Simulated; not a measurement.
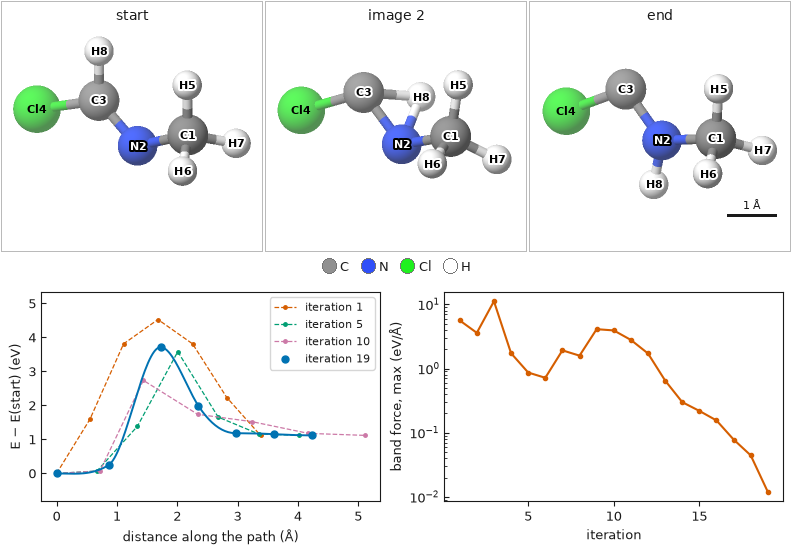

A search for the minimum-energy path of C₂H₄ClN by the nudged elastic band. Images are numbered from 0 (start) to 6 (end). The plot follows the band through its iterations. Style: ball-and-stick. Shown from a free direction.

Computed with RKS CAM-B3LYP/def2-SVP.

Input file:
```yaml
crystal:
  periodic: [false, false, false]
  atoms:
    - { symbol: C, position_ang: [0.026453, 1.059794, 0.248356] }
    - { symbol: "N", position_ang: [0.356076, -0.310575, 0.548761] }
    - { symbol: C, position_ang: [0.016957, -1.201778, -0.253129] }
    - { symbol: Cl, position_ang: [0.371604, -2.879411, 0.026965] }
    - { symbol: H, position_ang: [-0.518164, 1.19532, -0.705464] }
    - { symbol: H, position_ang: [-0.584684, 1.472731, 1.065329] }
    - { symbol: H, position_ang: [0.951185, 1.655754, 0.214451] }
    - { symbol: H, position_ang: [-0.527227, -1.048935, -1.201069] }
basis:
  gaussian: { orbitals: def2-SVP }
hamiltonian:
  xc: cam_b3lyp
neb:
  order_check: false
  images: 5
  f_tol: 0.03
  max_iterations: 60
  initial_path: linear
  final_atoms:
    - { symbol: C, position_ang: [-0.06293562, 1.02415684, 0.07980059] }
    - { symbol: "N", position_ang: [0.11789303, -0.41597497, 0.09633694] }
    - { symbol: C, position_ang: [-0.32600057, -1.18151525, -0.86427947] }
    - { symbol: Cl, position_ang: [0.08693333, -2.85050943, -0.47920225] }
    - { symbol: H, position_ang: [-0.60290568, 1.28636296, -0.83705659] }
    - { symbol: H, position_ang: [-0.64587683, 1.35080893, 0.95393766] }
    - { symbol: H, position_ang: [0.91081175, 1.53633562, 0.09027568] }
    - { symbol: H, position_ang: [0.61428058, -0.8067647, 0.90438745] }
```

Launched with:
```bash
dft run input.yaml --threads 2 --pin off --max-ram 3072MiB --backend cpu --events-out ev --progress --plain --runs-dir out
```

**Judge this run.**

The run is converged, with reservations. The band converged in 19 iterations. The largest component of the band force went from 5.6 to 0.012 eV/Å. The climbing image converged on the top of the path. Its curvatures weren't checked. The straight starting path can push atoms close together and costs iterations. The first iteration put the highest image at 4.53 eV. The highest point, image 2, lies 3.71 eV above the start and 2.59 eV above the end; the end is at +1.12 eV relative to the start.

Cost: 64 s on 2 threads of AMD EPYC 9R45 (Zen 5) (shared host), peak memory 0.19 GiB.
